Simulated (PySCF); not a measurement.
# NMR shielding calculation, with input and output: C6H12N (charge +1)

- system: C6H12N, charge +1, SMILES CCC#CC[NH2+]C
- method: GIAO PBE0/pcSseg-1 NMR shielding, non-relativistic, gas phase (PySCF 2.14.0)

The geometry comes from this level: GFN2-xTB. Figures and captions count atoms from 1; the log counts them from 0 in places.

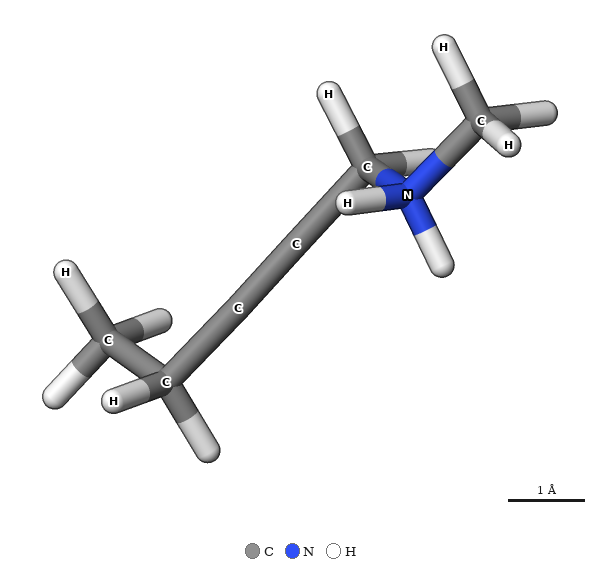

*The structure (stick view, seen at an oblique angle).*

Bond lengths as drawn: C–C 1.20 to 1.53 Å, C–H 1.09 Å, C–N 1.47 to 1.50 Å and H–N 1.03 Å.

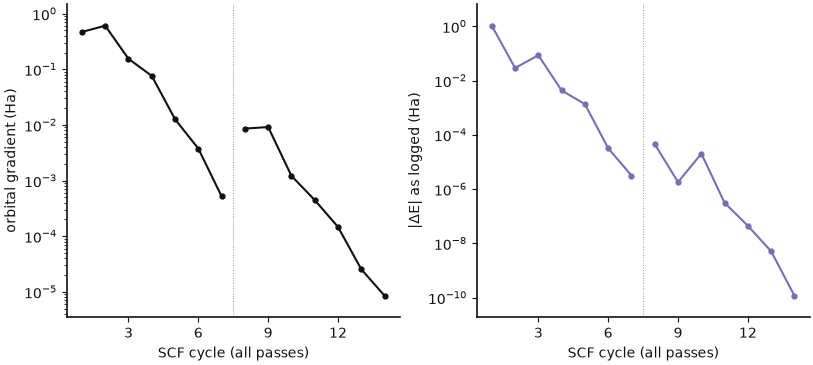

*Convergence of the self-consistent field: orbital gradient and size of the energy change against the SCF cycle. The dotted line marks the change from a coarse to the final integration grid.*

The first 7 cycles use a coarse grid, the final grid takes over at cycle 8, and the field converges after 14 cycles in all.

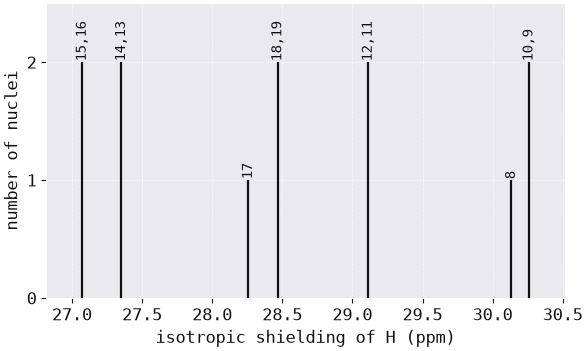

*Isotropic shieldings of the hydrogen nuclei in this fixed geometry, labelled by atom number; shielding grows to the right, so chemical shift grows to the left.*

The least shielded is H15 (27.1 ppm), the most shielded H9 (30.3 ppm).

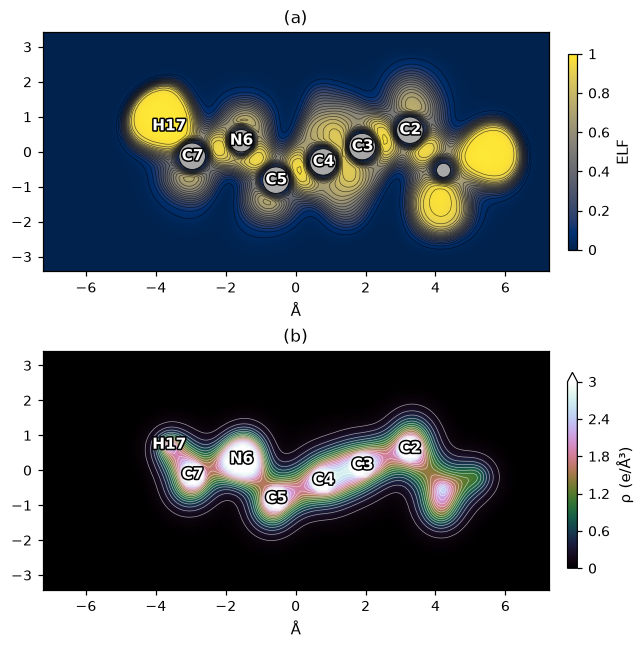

*(a) electron localisation function; (b) electron density on the plane of atoms N6, C7 and H17. Grey discs, where drawn, cover atomic cores.*

The section cuts through C, N and H sites. C–H (1.09 Å): ρ is about 2.1 e/Å³ halfway; the ELF climbs to about 1 towards the hydrogen, as it does in any bond to H (a covalent bond by its length).

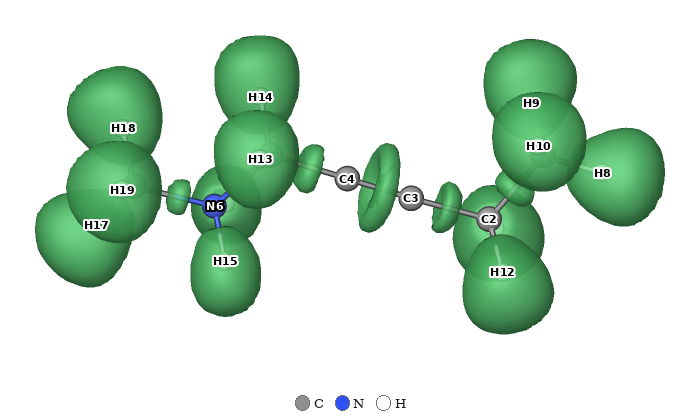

*Isosurface of the ELF at 0.85 (green), seen at a tilt. Core shells and regions of very low density are left out.*

Values along some short contacts: C–C (1.20 Å): the ELF peaks at about 0.85 between the atoms; a double or triple bond. C–N (1.47 Å): the ELF peaks at about 0.95 between the atoms, which marks a shared electron pair.

The input and output of the run follow.

### Input file
```
{"job": {"kind": "nmr", "xc": "PBE0", "basis": "pcSseg-1"}, "charge": 1, "multiplicity": 1}
C     -3.636147     0.492127    -0.313489
C     -2.687014    -0.707533    -0.260857
C     -1.314091    -0.271033    -0.298852
C     -0.186484     0.141055    -0.332912
C      1.175838     0.629985    -0.377993
N      2.130867    -0.468309    -0.011914
C      3.546108    -0.054517    -0.030068
H     -4.664384     0.143712    -0.286370
H     -3.469363     1.149761     0.535748
H     -3.484891     1.060830    -1.227430
H     -2.853070    -1.274231     0.659061
H     -2.871121    -1.368842    -1.111222
H      1.422236     0.981403    -1.383839
H      1.308090     1.454587     0.328083
H      1.982936    -1.247354    -0.666608
H      1.876665    -0.810838     0.923554
H      4.190697    -0.890126     0.234366
H      3.706697     0.752187     0.683122
H      3.816628     0.296387    -1.024349
```

The first line tells a small driver script what to run in PySCF; the rest is the geometry in Å.

Run as:
```bash
OMP_NUM_THREADS=1 python <driver script> task.json out
```

### Log
```
coarse grid: 15024 points
cycle   1  E = -289.8148669016  dE =  1.047e+00  |g| = 4.696e-01  |ddm| = 4.091e+00
cycle   2  E = -289.7858741361  dE =  2.899e-02  |g| = 6.077e-01  |ddm| = 1.108e+00
cycle   3  E = -289.8712080191  dE = -8.533e-02  |g| = 1.546e-01  |ddm| = 6.259e-01
cycle   4  E = -289.8755117868  dE = -4.304e-03  |g| = 7.627e-02  |ddm| = 1.569e-01
cycle   5  E = -289.8768601647  dE = -1.348e-03  |g| = 1.267e-02  |ddm| = 5.750e-02
cycle   6  E = -289.8768919050  dE = -3.174e-05  |g| = 3.758e-03  |ddm| = 1.222e-02
cycle   7  E = -289.8768950564  dE = -3.151e-06  |g| = 5.207e-04  |ddm| = 4.020e-03
final grid: 142704 points
cycle   8  E = -289.9163530125  dE = -4.485e-05  |g| = 8.605e-03  |ddm| = 6.451e-02
cycle   9  E = -289.9163512153  dE =  1.797e-06  |g| = 9.167e-03  |ddm| = 1.813e-02
cycle  10  E = -289.9163713634  dE = -2.015e-05  |g| = 1.215e-03  |ddm| = 8.134e-03
cycle  11  E = -289.9163716734  dE = -3.100e-07  |g| = 4.463e-04  |ddm| = 1.182e-03
cycle  12  E = -289.9163717173  dE = -4.388e-08  |g| = 1.466e-04  |ddm| = 4.249e-04
cycle  13  E = -289.9163717223  dE = -5.031e-09  |g| = 2.544e-05  |ddm| = 1.665e-04
cycle  14  E = -289.9163717224  dE = -1.165e-10  |g| = 8.517e-06  |ddm| = 2.211e-05
converged SCF energy = -289.9163717224

GIAO shielding tensors (ppm)
atom      isotropic    diamagn.    paramagn.     s11        s22        s33       span
  0 C      172.124     246.684     -74.560    161.141    167.671    187.560     26.420
  1 C      172.010     254.550     -82.541    159.944    171.533    184.551     24.607
  2 C       71.785     267.332    -195.547    -28.631     -6.252    250.239    278.871
  3 C      119.199     260.454    -141.255     41.672     44.266    271.660    229.988
  4 C      139.816     260.160    -120.344    111.456    132.348    175.643     64.187
  5 N      191.372     324.318    -132.946    172.146    187.787    214.183     42.037
  6 C      151.169     239.678     -88.510    128.684    134.547    190.276     61.592
  7 H       30.134      25.626       4.508     25.507     27.013     37.883     12.375
  8 H       30.270      29.773       0.498     26.117     28.696     35.998      9.881
  9 H       30.247      29.232       1.016     26.095     28.640     36.007      9.912
 10 H       29.129      31.469      -2.340     23.873     28.151     35.364     11.490
 11 H       29.095      30.293      -1.198     23.774     28.084     35.426     11.653
 12 H       27.357      32.404      -5.048     21.886     28.202     31.981     10.095
 13 H       27.348      33.436      -6.088     21.863     28.261     31.920     10.057
 14 H       27.070      33.303      -6.233     20.544     25.608     35.059     14.515
 15 H       27.075      34.376      -7.300     20.556     25.633     35.037     14.481
 16 H       28.258      22.968       5.290     23.642     25.405     35.726     12.083
 17 H       28.462      25.149       3.312     24.122     26.463     34.800     10.678
 18 H       28.473      24.593       3.880     24.131     26.480     34.807     10.676
```

### Key numbers

| quantity | value |
| --- | --- |
| outcome | converged |
| total energy | −289.916372 hartree |
| HOMO | −11.58 eV |
| LUMO | −4.43 eV |
| isotropic shielding, C | 71.8 to 172.1 ppm |
| isotropic shielding, N | 191.4 ppm |
| isotropic shielding, H | 27.1 to 30.3 ppm |
| hardware | 1 CPU thread, shared host |
| wall time | 37 s |
| peak memory | 0.74 GiB |

Hardware used: one thread of AMD EPYC 7R43. The machine was shared with other jobs.
